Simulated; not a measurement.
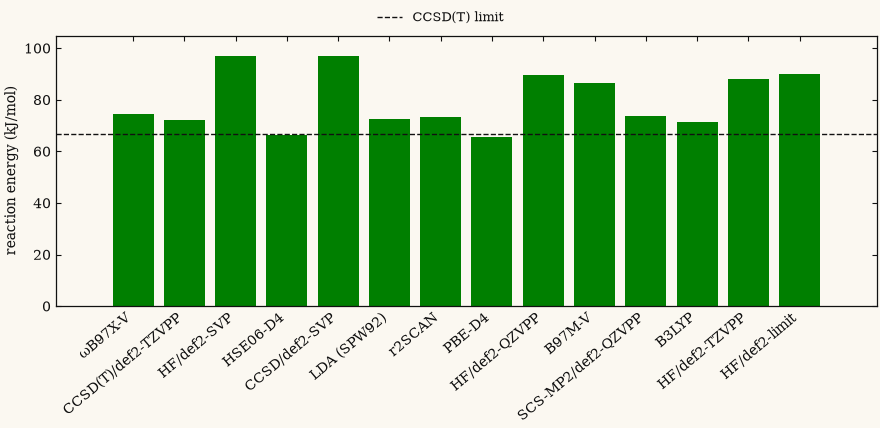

Electronic reaction energy of C₂H₇GaO (CC[O][GaH2]) → C₂H₇GaO ([CH3][GaH][CH2]O) (SMILES in brackets) at several levels (functionals in def2-TZVPP unless a basis is named), isolated molecules at PBE0-D4 triple-zeta geometries, minima by their frequencies, no zero-point or thermal terms. The line is frozen-core CCSD(T) at the basis limit (MP2 extrapolated from triple and quadruple zeta, plus CCSD(T) less MP2 in a smaller set). No dispersion term is added to r2SCAN and B3LYP. The distance of CCSD(T)/def2-TZVPP, HF/def2-SVP, CCSD/def2-SVP and SCS-MP2/def2-QZVPP to the limit includes basis error. The limit lies 5.5 kJ/mol from CCSD(T)/def2-TZVPP, so the line itself is uncertain by a part of that.

### Which level comes closest to the line (CCSD(T) limit), and which misses most?

Closest HSE06-D4 (66.2 kJ/mol), against 66.6 kJ/mol; farthest HF/def2-SVP (97.1 kJ/mol).

### What do zero-point energy and temperature add?

Zero-point change −1.5 kJ/mol; at 298.15 K and 1 bar the CCSD(T) limit plus thermal terms gives an enthalpy of reaction of 68.0 and a free energy of 61.2 kJ/mol (harmonic PBE0-D4 modes, ideal gas).

Note: no scalar relativity up to krypton; outer-core shells are correlated without core-valence functions, which makes the correlated values less sure; one conformer of each flexible molecule.
